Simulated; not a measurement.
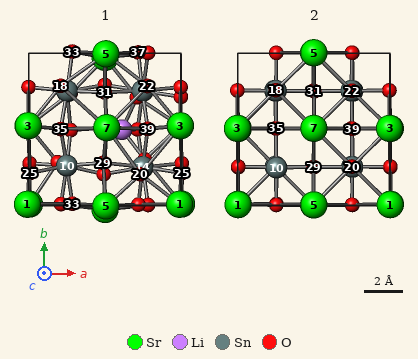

Two geometries of a defect cell of composition Sr$_{7}$LiSn$_{8}$O$_{23}$ (cell charge +1), drawn at one scale. One is the start of a relaxation, the other its converged end. A ball-and-stick model of the cell of the calculation (origin shifted), seen along the c axis.

Method: DFT, PBEsol, PAW, plane waves. Settings: plane-wave cutoff 420 eV; k-point mesh 1 × 1 × 1; mesh shifted by (0.25, 0.25, 0.25); no spin polarisation; atoms relaxed in a fixed cell; force threshold 0.03 eV/Å; at most 80 steps.

Which geometry has the lower energy?

Answer. Structure 1 is the relaxed one. The Li atom moves most: 0.96 Å along [3 0 −1]. By element the largest moves are Li 0.96 Å, O 0.59 Å, Sr 0.28 Å, Sn 0.20 Å. The cell doesn't change. Among the contacts that change: Li–O 2.865 → 1.924 Å, Li–Sr 4.081 → 3.143 Å, Li–O 2.805 → 2.027 Å, Li–O 2.847 → 2.103 Å. New bonds form: Li–O (2.81 → 2.03 Å), Li–O (2.85 → 2.10 Å), Li–O (2.86 → 1.92 Å). Among the angles between lasting bonds that change: Sn–O–Sn 178.1° → 145.6°, Sn–O–Sn 178.5° → 148.8°, O–Sn–O 90.2° → 117.3°. The energy falls by 4.409 eV per cell of the calculation in 16 geometry steps. Largest force component: 3.4 eV/Å at the start, 0.026 eV/Å at the end.

Limits of the set-up: the periodic images lie only 8.1 Å apart, so the values are limited by the cell's size; the cell is charged, on a uniform background, and energies carry no finite-size correction.

Run time: the PBEsol relaxation behind this (39 atoms in its input) needed 17 s on one NVIDIA GB300 GPU, with 8 threads of Arm Neoverse V2. Launch command: `dft run in.yaml --threads 8 --pin off --max-ram 118750MiB --runs-dir r --events-out ev --progress --plain --backend cuda --devices 0,`. The host was shared, and the program was a development build.
